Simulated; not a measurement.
## CdS: single-point calculation

- system: CdS (4 atoms in the cell)
- method: DFT, PBE, dispersion d3bj, plane waves, PAW, no spin polarisation

The structure was made by swapping elements on the sites of another compound; it need not be a known phase.

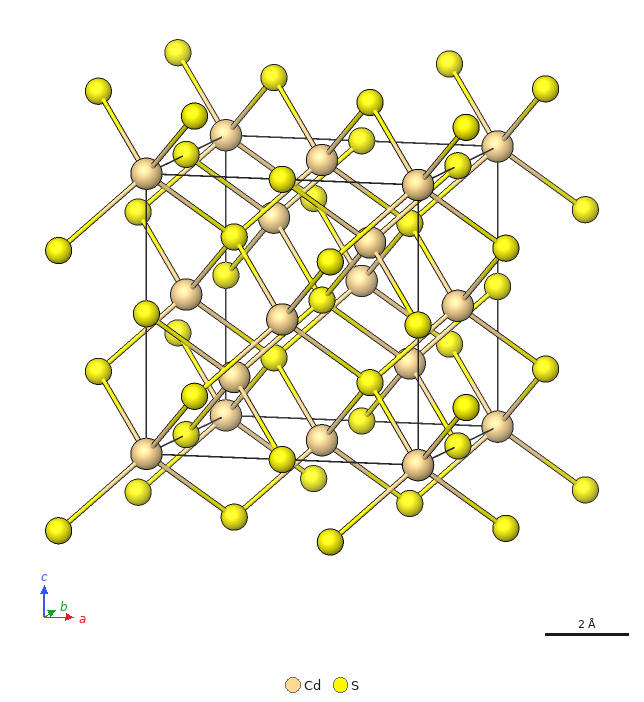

Figure 1. The input geometry (ball-and-stick view of the cell 4 times as large as that of the calculation, set on its symmetry axes, seen slightly off an axis; bonded neighbours outside the cell are drawn too).

**Input**
```yaml
crystal:
  lattice:
    - [0.0, 3.4181638891, 3.4181638891]
    - [3.4181638891, 0.0, 3.4181638891]
    - [3.4181638891, 3.4181638891, 0.0]
  atoms:
    - { symbol: Cd, position: [0.0, 0.0, 0.0] }
    - { symbol: Cd, position: [0.25, 0.25, 0.25] }
    - { symbol: S, position: [0.5, 0.5, 0.5] }
    - { symbol: S, position: [0.75, 0.75, 0.75] }
basis:
  ecutwfc: 420
kpoints:
  mp_grid: { grid: [12, 12, 12], shift: [0.5, 0.5, 0.5] }
hamiltonian:
  xc: pbe
  dispersion: d3bj
scf:
  occupations: { method: cold, width: 0.005 }
output:
  forces: true
  eigenvalues: true
  stress: true
```

Run as:
```bash
dft run input.yaml --threads 1 --pin off --max-ram 2560MiB --backend cpu --events-out ev --progress --plain --runs-dir out
```

**Log**
```
Warning: crystal.symmetry: narrowed to the stabiliser of the k-point mesh — unitary ops 48 → 12; excluded 36 operations that carry a point of the 12×12×12 mesh (shift [0.5, 0.5, 0.5]) off the mesh (the run samples exactly the mesh kpoints.mp_grid names, as under crystal.symmetry.detect: false, and its converged state has the mesh's symmetry, not the crystal's; ε∞, the Born charges and the force constants of a linear response (`dielectric:` by the response, `phonons.method: dfpt`) are averaged over those of the crystal's operations that the state keeps within a tolerance, where `mesh_tensors`, `unaveraged_element` or `gamma_mean_max_change_ev_ang2` stands beside them; a row that `dielectric.field_direction` solves alone is averaged likewise, with nothing beside; a Γ-centred mesh of equal divisions is mapped onto itself by every operation and keeps the whole group, as does a half-shifted one under kpoints.further_shifts: images)
Engine: dft, aarch64-unknown-linux-gnu
Pseudopotentials: kind: paw
Pseudopotential: Cd, paw, valence charge 20, recommended cutoff 420 eV (normal), Cd.paw
Pseudopotential: S, paw, valence charge 6, recommended cutoff 420 eV (normal), S.paw
Functional definition: PBE
  parameter kappa = 0.804
  parameter beta = 0.06672455060314922
  exchange = pbe_x(kappa = kappa, mu = beta*pi^2/3)
  correlation = pbe_c(beta = beta)
Crystal: 4 atoms, lattice volume = 79.875 Å³
Basis set: ecut = 420 eV, 1471 PW (Γ), exchange–correlation on 72×72×72 points (8 copies of the dense FFT grid, shifted against one another)
Bands: 32, of which v1, the nominal top of the filled ones, is band 26 counted from 1 (25 counted from 0)
Symmetry: 12 space group operations
k-points: 182 of 1728
Non-local potential: Cd, projectors of the file, l = 0: 3, l = 1: 2, l = 2: 2, l = 3: 1
Non-local potential: S, projectors of the file, l = 0: 2, l = 1: 2, l = 2: 2
PAW form: soft (Blöchl's): semilocal exchange-correlation on the pseudo side does not see the compensation charge
PAW one-centre angular grid: Cd, 590 points (default); XC on 64 Gauss nodes
PAW one-centre angular grid: S, 110 points (default); XC on 64 Gauss nodes
Initial density: superposition of atomic densities (neutral atoms: chi_scale 0, normalization atom), corrected by the library's trained network
Initial wavefunctions: pseudopotential atomic-orbital guess
Functional: x = pbe(κ = 0.804, μ = 0.2195149727645171), c = pbe(β = 0.06672455060314922)
SCF iter   1: F=—  HF=-18313.356830 eV  |F-HF|=—  |Δ(HF+E_count)|=         —  Δρ=3.50e-3  dr2=2.39e-2  ethr=1.77e-3  ⟨swp⟩=6.6  Hψ=23523  notcnv=0
preconditioner: auto → Kerker (q_TF=auto, 2.540 Å⁻¹)  [metal: Δε(μ)=0.002 eV  Ē_g=11.034 eV  σ=0.005 eV  W_gap=0.29  n_scr=14 (ndim 8)  ℏωp=24.9 eV  f_vac=0.000  D(μ)=5.44/eV (n_scr^D=58)]
SCF iter   2: F=—  HF=-18313.353605 eV  |F-HF|=—  |Δ(HF+E_count)|=   3.22e-3  S|Δr|=    0.00e0  Δρ=1.61e-3  dr2=4.77e-3  ethr=4.59e-5  ⟨swp⟩=2.0  Hψ=8004  notcnv=0  defer=342
preconditioner: auto → none  [insulator: Δε(μ)=0.006 eV  Ē_g=11.047 eV  σ=0.005 eV  W_gap=0.71  n_scr=14 (ndim 8)  ℏωp=24.9 eV  f_vac=0.000  D(μ)=3.15/eV (n_scr^D=26)  ε∞_Penn≈6.1]
SCF iter   3: F=—  HF=-18313.352794 eV  |F-HF|=—  |Δ(HF+E_count)|=   8.11e-4  S|Δr|=    0.00e0  Δρ=2.75e-4  dr2=4.67e-5  ethr=9.18e-6  ⟨swp⟩=2.0  Hψ=6972  notcnv=0  defer=160
automatic band count: iteration 3 solves 31 bands in place of 32: the levels show a gap, and the empty bands left out lie too high to hold charge; the band table lists the bands solved (type scf.n_extra_bands for more)
SCF iter   4: F=—  HF=-18313.352828 eV  |F-HF|=—  |Δ(HF+E_count)|=   3.39e-5  S|Δr|=    0.00e0  Δρ=1.88e-4  dr2=2.32e-5  ethr=8.99e-8  ⟨swp⟩=2.2  Hψ=9777  notcnv=0  defer=160
SCF iter   5: F=—  HF=-18313.352820 eV  |F-HF|=—  |Δ(HF+E_count)|=   7.59e-6  S|Δr|=    0.00e0  Δρ=2.85e-5  dr2=5.58e-7  ethr=4.46e-8  ⟨swp⟩=2.0  Hψ=8704  notcnv=0  defer=160
SCF iter   6: F=-18313.352820 eV  HF=-18313.352820 eV  |F-HF|=7.31e-8  |Δ(HF+E_count)|=   8.00e-8  S|Δr|=    0.00e0  Δρ=8.20e-6  dr2=9.17e-8  ethr=1.92e-10  ⟨swp⟩=7.6  Hψ=23463  notcnv=0
SCF 1 converged in 6 iterations: F = -18313.352820 eV  dr2 = 9.17e-8
  greatest PAW one-centre occupation: 1.000 electrons in one spin orbital (limit 2), on the Cd atom at site 1 (counted from 0), in its partial waves of l = 0
```

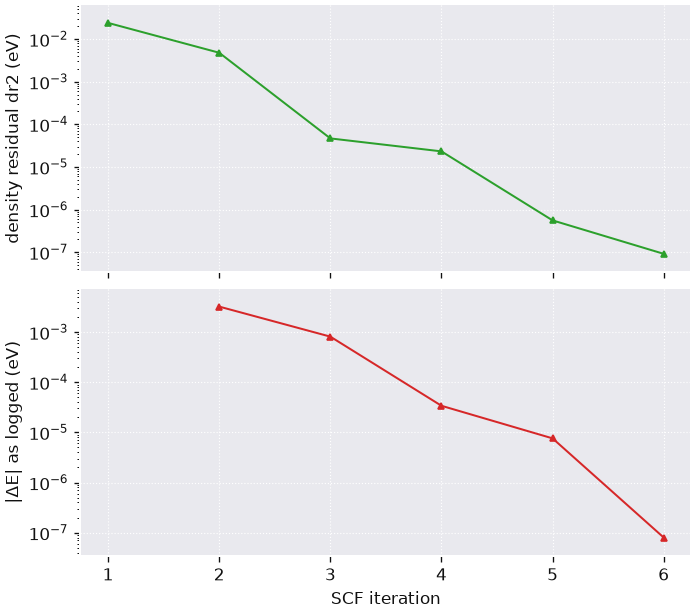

Figure 2. Convergence of the self-consistent field: density residual dr2 and size of the energy change against the SCF iteration. The residual falls at every step.

```
SCF converged after 6 iterations
Stability not checked: this state was not tested for a lower state beside it, because cold or Methfessel-Paxton smearing, or corrected tetrahedra, fill the levels in a way that the test cannot read (fill_not_monotonic; see scf.lower_state_search)
Free energy (F): -18313.352820 eV
Harris-Foulkes:  -18313.352820 eV  (|F-HF|=7.31e-8)
Internal energy: -18313.352803 eV  (E = F + TS)
E sigma→0 (E₀):  -18313.352815 eV
Entropy (-TS):   -0.000017 eV (-0.004 meV/atom)
Fermi energy:    10.863852 eV
Step filling:    the computed levels leave a gap of 0.0014 eV = 0.3 smearing widths at the electron count; against every level under it full and every level over it empty, smearing changes F+E_penalty+E_count by -0.014 meV and its σ→0 estimate by -8.58e-3 meV
--- Per-component energies (eV) ---
  E_band       = -864.208916
  E_kinetic    = 1218.525162
  E_local      = -7177.162659  (includes V_loc(G=0)·N_el)
  E_nonlocal   = 124.941460
  E_hartree    = 3337.782906
  E_xc         = -545.317063
  E_vxc        = -615.047064  (∫ρ·V_xc dr)
  E_paw        = -9367.234479  (= ΣΔE_a)
  E_vpaw       = -1091.011698  (= ΣTr[D̂ρ^β])
  E_aug_tail   = 0.000031  (compensation charges beyond the density's cutoff)
  E_ewald      = -5903.328236
  E_disp       = -1.559924  (pairwise vdW)
  E_smearing   = -0.000017  (= −TS)
  E_closure    = 0.000000  (closes the sum)
  Σ components = -18313.352820   (vs F -18313.352820, Δ=0.00e0)
--- Forces (eV/Å), atoms counted from 1 ---
  atom   1  Cd     0.00056208     0.00056208     0.00056208
  atom   2  Cd    -0.00056208    -0.00056208    -0.00056208
  atom   3  S     -0.00490980    -0.00490980    -0.00490980
  atom   4  S      0.00490980     0.00490980     0.00490980
  max |Σ_I F_I| component: 4.34e-18 eV/Å
--- Stress (GPa, compression-positive) ---
       -3.060311       0.000277       0.000277
        0.000277      -3.060311       0.000277
        0.000277       0.000277      -3.060311
  P = ⅓ Tr σ = -3.0603 GPa (-30.603 kbar)
--- Band table (eV; the first three rows and the last of 182) ---
  k-point 0: bands = ["-91.7938", "-91.7893", "-52.8655", "-52.8655", "-52.8651", "-52.8437", "-52.8437", "-52.8435", "-2.9006", "0.2798", "1.8696", "1.8696", "1.8859", "1.9818", "1.9818", "2.4292", "2.4318", "2.4318", "2.6901", "2.6901", "7.4550", "8.0269", "8.0334", "8.0334", "9.3794", "9.3794", "9.4535", "14.1248", "14.2205", "14.2205", "15.9325"]
  k-point 1: bands = ["-91.7937", "-91.7894", "-52.8656", "-52.8656", "-52.8650", "-52.8439", "-52.8436", "-52.8433", "-2.8505", "0.1906", "1.8378", "1.8708", "1.9195", "2.0027", "2.0181", "2.4063", "2.4220", "2.4449", "2.6842", "2.6966", "7.1781", "7.9423", "8.0186", "8.0189", "9.4318", "9.4747", "9.8007", "13.6390", "13.9455", "14.4195", "16.5823"]
  k-point 2: bands = ["-91.7935", "-91.7896", "-52.8659", "-52.8658", "-52.8646", "-52.8444", "-52.8433", "-52.8429", "-2.7302", "-0.0014", "1.8107", "1.8513", "1.9733", "2.0310", "2.0566", "2.3987", "2.4144", "2.4756", "2.6780", "2.7010", "6.5911", "7.8046", "7.9301", "8.2743", "9.5421", "9.5804", "10.3133", "13.2736", "13.7103", "14.3631", "17.4782"]
  k-point 181: bands = ["-91.7926", "-91.7905", "-52.8673", "-52.8670", "-52.8621", "-52.8466", "-52.8422", "-52.8419", "-2.0949", "-0.8200", "1.8405", "1.8623", "2.0097", "2.0176", "2.0295", "2.5046", "2.5141", "2.5607", "2.6713", "2.7775", "4.9423", "7.5236", "7.5883", "9.2437", "9.7312", "10.4121", "11.2349", "11.9093", "14.2624", "14.3173", "17.6064"]
```

**Key numbers**

| quantity | value |
| --- | --- |
| outcome | converged |
| space group (tolerance 0.01 Å) | Fd-3m (227) |
| electrons treated | 52 |
| free energy | −18313.3528 eV |
| Fermi energy | 10.864 eV |
| gap on the k-point mesh | none (metallic) |
| pressure | −3.06 GPa |
| largest force (length of the vector) | 0.009 eV/Å |
| hardware | 1 thread of Arm Neoverse N1, 24 GiB of memory available, shared host |
| wall time | 36 s |
| peak memory | 0.57 GiB |

Settings chosen away from the usual ones: hamiltonian.dispersion set to d3bj; kpoints.mp_grid.shift set to [0.5, 0.5, 0.5]; scf.occupations.method set to cold (from gaussian); scf.occupations.width set to 0.005 (from 0.1). The program warns: the k-point mesh lowers the symmetry that the run can use.
